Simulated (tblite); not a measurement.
Geometry relaxation of C5H16Si2 (part 1 of 3)

System: C5H16Si2.
Method: GFN2-xTB geometry optimisation, gas phase (tblite 0.8.0).

It belongs to a series of runs on one base structure; here: H on C replaced by tBu.

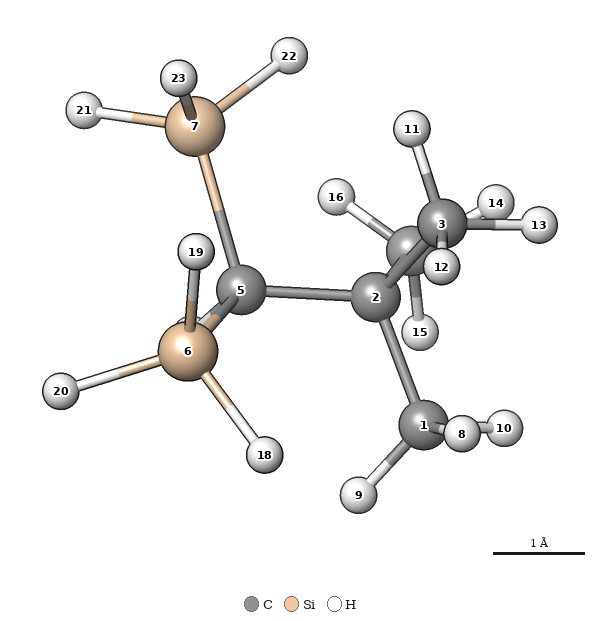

**Figure 1.** The starting structure (ball-and-stick view, seen at a tilt; atoms are numbered from 1 in the order of the input).

Input:
```
{"job": {"kind": "relax", "xc": "GFN2-xTB", "basis": "xTB"}, "charge": 0, "multiplicity": 1}
C     -1.108900    -1.618200     0.297200
C     -0.581800    -0.194200     0.224800
C     -1.153800     0.436600    -1.003100
C     -1.181000     0.525500     1.435000
C      0.910800    -0.108700     0.322100
Si     1.745100    -1.036000    -1.097200
Si     1.425100     1.700300     0.161900
H     -1.373900    -1.882500    -0.749500
H     -0.436200    -2.337200     0.764600
H     -2.101800    -1.559300     0.844700
H     -0.805700     1.475400    -1.160800
H     -0.995800    -0.191600    -1.899900
H     -2.270000     0.460600    -0.820700
H     -2.103100     1.032500     1.186500
H     -1.389200    -0.259600     2.226700
H     -0.422500     1.202000     1.890500
H      1.329500    -0.454200     1.285300
H      0.947500    -2.241500    -1.377300
H      1.810800    -0.097100    -2.219700
H      3.121600    -1.433400    -0.709500
H      2.521200     2.024200     1.093400
H      0.292400     2.566200     0.534700
H      1.815200     2.017100    -1.219400
```

The first line tells a small driver script what to run in tblite; the rest is the geometry in Å.

Hardware: 1 CPU thread, shared host.

Launched with:
```bash
OMP_NUM_THREADS=1 python <driver script> task.json out
```

What the program printed:
```
step      E/eV     max force
  0    -606.54633    2.106
  1    -606.78455    0.685
  2    -606.86710    0.595
  3    -606.92699    0.647
  4    -607.00009    0.468
  5    -607.04347    0.518
  6    -607.08189    0.481
  7    -607.11235    0.408
  8    -607.13372    0.295
  9    -607.14879    0.245
 10    -607.16279    0.284
 11    -607.17709    0.295
 12    -607.19040    0.276
 13    -607.19983    0.190
 14    -607.20628    0.160
 15    -607.21271    0.168
 16    -607.22001    0.199
 17    -607.22688    0.182
 18    -607.23282    0.183
 19    -607.23918    0.188
 20    -607.24793    0.297
 21    -607.25904    0.324
 22    -607.26833    0.264
 23    -607.27351    0.134
 24    -607.27695    0.146
 25    -607.28103    0.173
 26    -607.28631    0.203
 27    -607.29168    0.172
 28    -607.29619    0.122
 29    -607.30041    0.142
 30    -607.30525    0.190
 31    -607.31085    0.201
 32    -607.31642    0.143
 33    -607.32130    0.170
 34    -607.32570    0.151
 35    -607.32959    0.167
 36    -607.33234    0.130
 37    -607.33515    0.137
 38    -607.33790    0.113
 39    -607.34269    0.147
 40    -607.34631    0.137
 41    -607.35059    0.133
 42    -607.35383    0.117
 43    -607.35753    0.134
 44    -607.36180    0.157
 45    -607.36582    0.169
 46    -607.36883    0.263
 47    -607.37289    0.125
 48    -607.37678    0.107
 49    -607.37983    0.113
 50    -607.38385    0.139
 51    -607.38681    0.108
 52    -607.38890    0.082
 53    -607.39047    0.071
 54    -607.39215    0.078
 55    -607.39379    0.121
 56    -607.39536    0.120
 57    -607.39692    0.081
 58    -607.39823    0.073
 59    -607.39934    0.073
 60    -607.40053    0.075
 61    -607.40182    0.081
 62    -607.40351    0.121
 63    -607.40537    0.121
 64    -607.40691    0.076
 65    -607.40800    0.070
 66    -607.40912    0.078
 67    -607.41073    0.118
 68    -607.41272    0.126
 69    -607.41426    0.090
 70    -607.41516    0.126
 71    -607.41606    0.076
 72    -607.41726    0.088
 73    -607.41881    0.076
 74    -607.42042    0.084
 75    -607.42168    0.073
 76    -607.42273    0.083
 77    -607.42386    0.093
 78    -607.42504    0.074
 79    -607.42599    0.051
 80    -607.42659    0.049
 81    -607.42698    0.050
 82    -607.42735    0.041
 83    -607.42778    0.037
 84    -607.42823    0.046
 85    -607.42864    0.044
 86    -607.42904    0.059
 87    -607.42949    0.056
 88    -607.43014    0.080
 89    -607.43131    0.089
 90    -607.43251    0.088
 91    -607.43337    0.070
 92    -607.43398    0.044
 93    -607.43432    0.036
 94    -607.43464    0.043
 95    -607.43498    0.051
 96    -607.43535    0.046
 97    -607.43573    0.037
 98    -607.43605    0.033
 99    -607.43631    0.038
100    -607.43654    0.035
101    -607.43682    0.043
102    -607.43714    0.044
103    -607.43745    0.035
104    -607.43770    0.044
105    -607.43792    0.039
106    -607.43816    0.041
107    -607.43835    0.034
108    -607.43847    0.021
109    -607.43854    0.021
110    -607.43862    0.024
111    -607.43875    0.036
112    -607.43892    0.041
113    -607.43907    0.027
114    -607.43917    0.018
115    -607.43924    0.021
116    -607.43932    0.024
117    -607.43943    0.034
118    -607.43956    0.030
119    -607.43967    0.020
120    -607.43973    0.015
121    -607.43976    0.012
122    -607.43979    0.012
123    -607.43984    0.017
124    -607.43990    0.021
125    -607.43997    0.016
126    -607.44002    0.015
127    -607.44006    0.012
128    -607.44010    0.017
129    -607.44015    0.019
130    -607.44019    0.018
131    -607.44024    0.016
132    -607.44026    0.012
133    -607.44028    0.008
```

Trajectory as extended XYZ (Å, eV, eV/Å), 21 of the 134 frames kept, from step=0 to step=133:
```
23
Properties=species:S:1:pos:R:3:forces:R:3 step=0 energy=-606.54633
C    -1.1089   -1.6182    0.2972   -1.7560  -0.1790  -0.6040
C    -0.5818   -0.1942    0.2248   -0.3430  -0.0920   1.4290
C    -1.1538    0.4366   -1.0031   -1.3740   0.3900  -0.8600
C    -1.1810    0.5255    1.4350    0.6530  -0.6340   1.8990
C     0.9108   -0.1087    0.3221    1.2140   0.2020  -0.2950
Si    1.7451   -1.0360   -1.0972    0.4040  -0.5120   0.0250
Si    1.4251    1.7003    0.1619    0.3940   0.8740   0.1840
H    -1.3739   -1.8825   -0.7495    0.3400  -0.6150   0.7980
H    -0.4362   -2.3372    0.7646   -0.2600   0.1890  -0.1240
H    -2.1018   -1.5593    0.8447    1.1180  -0.5880  -0.5600
H    -0.8057    1.4754   -1.1608   -0.2450  -0.7180  -0.0860
H    -0.9958   -0.1916   -1.8999    0.1460   0.5920   0.3060
H    -2.2700    0.4606   -0.8207    0.9830   0.1490  -0.5750
H    -2.1031    1.0325    1.1865    0.0180   0.1830   0.2270
H    -1.3892   -0.2596    2.2267    0.0930   1.0710  -0.6110
H    -0.4225    1.2020    1.8905   -1.0020  -0.2700  -0.2210
H     1.3295   -0.4542    1.2853   -0.6060  -0.1680  -0.2780
H     0.9475   -2.2415   -1.3773    0.2710   0.1030  -0.1830
H     1.8108   -0.0971   -2.2197    0.0100  -0.3200  -0.2130
H     3.1216   -1.4334   -0.7095   -0.3070   0.0850  -0.1110
H     2.5212    2.0242    1.0934   -0.0780  -0.0900  -0.1640
H     0.2924    2.5662    0.5347    0.3230   0.2050  -0.1640
H     1.8152    2.0171   -1.2194    0.0020   0.1440   0.1780
23
Properties=species:S:1:pos:R:3:forces:R:3 step=7 energy=-607.11235
C    -1.1516   -1.6351    0.2723   -0.0770  -0.2410   0.1300
C    -0.6192   -0.1846    0.2607   -0.3740  -0.0410   0.1580
C    -1.2020    0.4514   -0.9992   -0.1520   0.1540  -0.2180
C    -1.1783    0.5106    1.5257   -0.1680   0.0860   0.1600
C     0.9149   -0.0674    0.2737   -0.0740  -0.0890  -0.0540
Si    1.7700   -1.0637   -1.1070    0.0180  -0.0690  -0.0160
Si    1.4681    1.7706    0.1777   -0.0050  -0.0370   0.0150
H    -1.3368   -2.0355   -0.7275    0.1190   0.2030   0.1080
H    -0.4720   -2.3231    0.7641    0.1730   0.0310   0.1520
H    -2.0995   -1.6851    0.8167    0.0950   0.0680  -0.1740
H    -0.8298    1.4530   -1.1818   -0.0120   0.1660   0.1590
H    -0.9438   -0.1316   -1.8813    0.0190  -0.0930   0.0370
H    -2.2909    0.4982   -0.9297    0.0910  -0.0390  -0.0350
H    -2.0917    1.0471    1.2782   -0.1270  -0.0890   0.0530
H    -1.4133   -0.2088    2.3191    0.1460   0.1290  -0.2280
H    -0.5010    1.2520    1.9519    0.0110  -0.2260  -0.0910
H     1.2408   -0.4871    1.2317    0.0560   0.0530   0.0080
H     1.0033   -2.2676   -1.4396    0.1330  -0.0270  -0.0210
H     1.8230   -0.2035   -2.2887    0.0610  -0.0960  -0.1500
H     3.1370   -1.4450   -0.7155   -0.1480   0.0510  -0.0050
H     2.5770    2.0311    1.1072   -0.0750  -0.0550  -0.1140
H     0.3509    2.6682    0.5099    0.2070   0.0890   0.0070
H     1.8402    2.0831   -1.2084    0.0840   0.0720   0.1190
23
Properties=species:S:1:pos:R:3:forces:R:3 step=13 energy=-607.19983
C    -1.1451   -1.6485    0.2987   -0.0270   0.0250  -0.0590
C    -0.6766   -0.1798    0.2725    0.0870   0.0140  -0.0860
C    -1.2276    0.4668   -0.9997   -0.0740   0.0140  -0.0510
C    -1.2223    0.5173    1.5364    0.0780  -0.0650   0.0340
C     0.8672   -0.0673    0.2483    0.0220   0.0380   0.0180
Si    1.7539   -1.0682   -1.1287   -0.1130   0.0630   0.0400
Si    1.4690    1.7613    0.1747   -0.0150  -0.0420  -0.0300
H    -1.2696   -2.0396   -0.7067    0.1120  -0.0260  -0.0700
H    -0.4409   -2.2929    0.8210   -0.0180   0.0880   0.0960
H    -2.1154   -1.7293    0.7836   -0.0090   0.0250   0.0470
H    -0.8567    1.4802   -1.1305   -0.0190   0.0060   0.0540
H    -0.9193   -0.1200   -1.8631    0.0270   0.0580  -0.0420
H    -2.3140    0.5070   -0.9938   -0.0770  -0.0660   0.0710
H    -2.1571    1.0373    1.3376    0.0230  -0.0500  -0.0270
H    -1.3967   -0.2036    2.3294   -0.0630  -0.1400   0.0210
H    -0.5101    1.2279    1.9404   -0.0200   0.1760  -0.0680
H     1.2191   -0.4786    1.2034    0.0050   0.0020  -0.0310
H     1.0653   -2.3082   -1.4717   -0.0520  -0.1130   0.0140
H     1.8508   -0.2856   -2.3614   -0.0100   0.0330  -0.0410
H     3.1068   -1.4300   -0.7063    0.0350   0.0540   0.0870
H     2.5841    2.0041    1.0835    0.0950  -0.1130   0.0910
H     0.4414    2.7455    0.5141   -0.0650   0.0440   0.0830
H     1.8892    2.1313   -1.1716    0.0790  -0.0240  -0.1510
23
Properties=species:S:1:pos:R:3:forces:R:3 step=20 energy=-607.24793
C    -1.1313   -1.6430    0.3000    0.0520   0.1170  -0.0080
C    -0.6955   -0.1699    0.2625    0.2650   0.0460  -0.1260
C    -1.2620    0.4829   -0.9999    0.0160  -0.0280   0.0720
C    -1.2301    0.5041    1.5388   -0.0050  -0.0070  -0.1220
C     0.8456   -0.0495    0.2199    0.0960   0.0420  -0.0070
Si    1.7235   -1.0784   -1.1475   -0.0710   0.1450   0.0880
Si    1.4929    1.7759    0.1559   -0.0610  -0.2420   0.0210
H    -1.1652   -2.0587   -0.7036    0.0200  -0.0890   0.0740
H    -0.4375   -2.2226    0.9056   -0.0390  -0.0570  -0.0210
H    -2.1199   -1.7280    0.7444   -0.0740  -0.0340  -0.0920
H    -0.9158    1.5126   -1.0754   -0.1500  -0.0290  -0.0360
H    -0.9108   -0.0626   -1.8775   -0.0590   0.1000   0.0420
H    -2.3506    0.4663   -0.9915    0.0100   0.0200  -0.0250
H    -2.1854    0.9797    1.3515   -0.1860   0.0290  -0.0410
H    -1.3767   -0.2371    2.3188    0.1040   0.0260   0.1160
H    -0.5501    1.2658    1.9029    0.0050   0.0070   0.0780
H     1.2101   -0.4654    1.1715   -0.0360   0.0480  -0.0780
H     1.0870   -2.3581   -1.4631   -0.0250  -0.0040   0.0250
H     1.8471   -0.3274   -2.4021   -0.0640  -0.0110   0.0220
H     3.0662   -1.3701   -0.6550    0.1260  -0.0140   0.0310
H     2.6107    1.9002    1.0927    0.0480  -0.0190   0.0010
H     0.4949    2.7812    0.5530    0.0570  -0.0460  -0.0390
H     1.9479    2.1291   -1.1919   -0.0270  -0.0010   0.0260
23
Properties=species:S:1:pos:R:3:forces:R:3 step=27 energy=-607.29168
C    -1.1109   -1.6257    0.2914   -0.0280  -0.1040   0.0290
C    -0.6886   -0.1501    0.2428   -0.0540  -0.0800   0.0290
C    -1.3017    0.5044   -0.9980    0.0340   0.0200   0.0690
C    -1.2391    0.5047    1.5272   -0.0240  -0.0050  -0.0430
C     0.8450   -0.0414    0.2048   -0.0120  -0.0260  -0.0180
Si    1.7260   -1.0722   -1.1407    0.0780  -0.0820  -0.0630
Si    1.5314    1.7400    0.1521    0.0680   0.1580   0.0060
H    -1.0480   -2.1117   -0.6783   -0.0270   0.1020  -0.0430
H    -0.4718   -2.1807    0.9760   -0.0020   0.0190   0.0470
H    -2.1344   -1.7147    0.6483   -0.0710   0.0160  -0.0650
H    -1.0474    1.5609   -1.0407    0.0190   0.0190   0.0070
H    -0.9249    0.0254   -1.9018   -0.0470   0.0220   0.0570
H    -2.3885    0.4226   -0.9816    0.0480  -0.0730  -0.0230
H    -2.2404    0.8957    1.3474    0.0400  -0.0400   0.0700
H    -1.3009   -0.2317    2.3288    0.0440   0.0700  -0.0300
H    -0.6110    1.3199    1.8793   -0.0660  -0.0090  -0.0840
H     1.2079   -0.4528    1.1543   -0.0750  -0.0570   0.0440
H     1.1043   -2.3735   -1.4207    0.0750   0.0550   0.0440
H     1.7988   -0.3605   -2.4259   -0.0070  -0.0290   0.1010
H     3.0770   -1.3173   -0.6159   -0.0340   0.0090  -0.1150
H     2.6583    1.7951    1.0870    0.0450   0.0310  -0.0300
H     0.5742    2.7716    0.5641   -0.0090  -0.0010   0.0140
H     1.9799    2.1190   -1.1896    0.0040  -0.0160  -0.0030
23
Properties=species:S:1:pos:R:3:forces:R:3 step=33 energy=-607.32130
C    -1.1219   -1.6261    0.2817    0.0120   0.0900  -0.0280
C    -0.6947   -0.1522    0.2356   -0.0850   0.0880   0.0600
C    -1.3330    0.5201   -0.9807    0.0090  -0.0230  -0.0710
C    -1.2473    0.5006    1.5138   -0.0280   0.0600   0.0830
C     0.8469   -0.0482    0.2139   -0.0920   0.0350   0.0100
Si    1.7502   -1.0708   -1.1245   -0.0290  -0.0560  -0.0040
Si    1.5768    1.7268    0.1595   -0.0210   0.0220  -0.0160
H    -0.9629   -2.1048   -0.6789   -0.0350  -0.0590   0.0030
H    -0.5399   -2.1502    1.0399   -0.0850  -0.0530  -0.0740
H    -2.1791   -1.7088    0.5345    0.0550   0.0160  -0.0170
H    -1.1522    1.5929   -0.9927    0.0630  -0.0210   0.0810
H    -0.9435    0.1015   -1.9026    0.1340  -0.0590  -0.0870
H    -2.4101    0.3594   -0.9844   -0.0130   0.0030   0.0740
H    -2.2855    0.8004    1.3816   -0.0190  -0.0780  -0.0400
H    -1.2105   -0.1993    2.3463    0.0850   0.0240   0.0290
H    -0.6859    1.3867    1.7916    0.0170   0.0260   0.0000
H     1.1709   -0.4772    1.1717    0.0300   0.0370  -0.0230
H     1.1572   -2.3857   -1.3607    0.0270  -0.0960   0.0160
H     1.7542   -0.3859   -2.4181    0.0100   0.0460  -0.0100
H     3.1242   -1.2868   -0.6627    0.0020   0.0450  -0.0320
H     2.7391    1.7516    1.0571   -0.0480   0.0250  -0.0450
H     0.6347    2.7712    0.5789    0.0310  -0.0170   0.0460
H     2.0077    2.1120   -1.1907   -0.0230  -0.0560   0.0460
23
Properties=species:S:1:pos:R:3:forces:R:3 step=40 energy=-607.34631
C    -1.1421   -1.6211    0.2617    0.0260   0.0870   0.0230
C    -0.7050   -0.1502    0.2387    0.0600   0.0540   0.0130
C    -1.3375    0.5229   -0.9765    0.0180   0.0200  -0.0020
C    -1.2544    0.5102    1.5159    0.0520  -0.0400   0.0040
C     0.8375   -0.0515    0.2148   -0.0070  -0.0050   0.0590
Si    1.7478   -1.0867   -1.1193   -0.0690   0.0740   0.0920
Si    1.5877    1.7188    0.1631   -0.0510  -0.1100  -0.0280
H    -0.9291   -2.1081   -0.6858   -0.0770   0.0140   0.0150
H    -0.6165   -2.1554    1.0496   -0.0080  -0.0590   0.0110
H    -2.2114   -1.6880    0.4544    0.0030  -0.0220  -0.0120
H    -1.1873    1.5987   -0.9436    0.0480   0.0360  -0.0250
H    -0.9098    0.1381   -1.8995    0.0030  -0.0030   0.0000
H    -2.4094    0.3280   -0.9822    0.0150   0.0290  -0.0680
H    -2.3223    0.7036    1.4126    0.0630  -0.0350   0.0310
H    -1.1086   -0.1467    2.3716    0.0120   0.0050   0.0170
H    -0.7525    1.4509    1.7337   -0.0950  -0.0400  -0.0720
H     1.1564   -0.4721    1.1778    0.0560  -0.0070  -0.0200
H     1.2172   -2.4355   -1.3085   -0.0070  -0.0510  -0.0070
H     1.7235   -0.3898   -2.4032   -0.0580  -0.0010  -0.0990
H     3.1440   -1.2381   -0.7160    0.0710   0.0280   0.0620
H     2.7741    1.7423    1.0197    0.0160  -0.0190   0.0490
H     0.6818    2.7739    0.6189   -0.0330   0.0300   0.0330
H     2.0111    2.0829   -1.1878   -0.0380   0.0160  -0.0770
23
Properties=species:S:1:pos:R:3:forces:R:3 step=47 energy=-607.37289
C    -1.1691   -1.6129    0.2490   -0.0380  -0.0320  -0.0670
C    -0.6994   -0.1512    0.2518    0.0150  -0.0430  -0.0620
C    -1.3111    0.5440   -0.9692    0.0240  -0.0340  -0.0290
C    -1.2483    0.5016    1.5257   -0.0270   0.0140  -0.0430
C     0.8425   -0.0658    0.2367    0.0100  -0.0080  -0.0380
Si    1.7449   -1.0938   -1.1094   -0.0150   0.0370   0.0370
Si    1.5869    1.7031    0.1577   -0.0120  -0.0300   0.0430
H    -0.9474   -2.0968   -0.6984    0.0600   0.0190  -0.0110
H    -0.7037   -2.1907    1.0474    0.0050   0.0940  -0.0350
H    -2.2494   -1.6538    0.3794   -0.0070   0.0090   0.0970
H    -1.1763    1.6240   -0.9224    0.0550  -0.0710   0.0110
H    -0.8571    0.1734   -1.8859    0.0520   0.0310   0.0130
H    -2.3800    0.3358   -1.0305    0.0360   0.0520   0.0730
H    -2.3325    0.5573    1.4769   -0.0900  -0.0790   0.0370
H    -0.9713   -0.0721    2.4088    0.0230   0.0320  -0.0360
H    -0.8794    1.5150    1.6369    0.0630   0.0370   0.0510
H     1.1855   -0.4768    1.1966   -0.0830  -0.0230  -0.0500
H     1.2930   -2.4837   -1.2452   -0.0050   0.0670   0.0140
H     1.6360   -0.4217   -2.4117   -0.0360  -0.0990   0.0290
H     3.1616   -1.1487   -0.7381    0.0070   0.0190   0.0040
H     2.7893    1.7206    0.9935    0.0510  -0.0240  -0.0090
H     0.7222    2.7682    0.6760   -0.0370  -0.0120  -0.0340
H     1.9584    2.0519   -1.2156   -0.0500   0.0440   0.0080
23
Properties=species:S:1:pos:R:3:forces:R:3 step=53 energy=-607.39047
C    -1.1885   -1.6079    0.2362    0.0020  -0.0350  -0.0110
C    -0.6996   -0.1548    0.2502    0.0090  -0.0020  -0.0080
C    -1.2754    0.5517   -0.9756   -0.0160   0.0310  -0.0130
C    -1.2506    0.4978    1.5226   -0.0020  -0.0020   0.0330
C     0.8381   -0.0738    0.2455    0.0540   0.0010  -0.0090
Si    1.7460   -1.0883   -1.0960    0.0100  -0.0520  -0.0440
Si    1.5777    1.6950    0.1640   -0.0040   0.0290   0.0300
H    -0.9708   -2.0808   -0.7179   -0.0050  -0.0120   0.0190
H    -0.7248   -2.1925    1.0283    0.0590   0.0290  -0.0100
H    -2.2671   -1.6374    0.3902    0.0270  -0.0020  -0.0220
H    -1.1100    1.6248   -0.9191    0.0200   0.0220  -0.0030
H    -0.8056    0.1794   -1.8835   -0.0420  -0.0070   0.0060
H    -2.3473    0.3738   -1.0440   -0.0030   0.0280  -0.0140
H    -2.3385    0.4669    1.5238   -0.0100   0.0340  -0.0160
H    -0.9017   -0.0278    2.4094    0.0310  -0.0380  -0.0110
H    -0.9333    1.5327    1.6016   -0.0520   0.0270   0.0010
H     1.1803   -0.4967    1.1978   -0.0590  -0.0040   0.0400
H     1.3221   -2.4846   -1.2118   -0.0120  -0.0360   0.0600
H     1.5727   -0.4786   -2.4187    0.0220  -0.0080   0.0050
H     3.1680   -1.0937   -0.7388   -0.0150   0.0160  -0.0340
H     2.7986    1.7069    0.9780   -0.0050  -0.0080  -0.0660
H     0.7133    2.7575    0.6915   -0.0030  -0.0270   0.0040
H     1.8916    2.0575   -1.2236   -0.0080   0.0140   0.0640
```

Run time: a run of the GFN2-xTB geometry optimisation behind this (23 atoms in its input) took 0.93 s (wall time) on one thread of Intel Xeon 6975P-C, with a peak memory of 0.18 GiB. The machine was shared, so the time is rough.
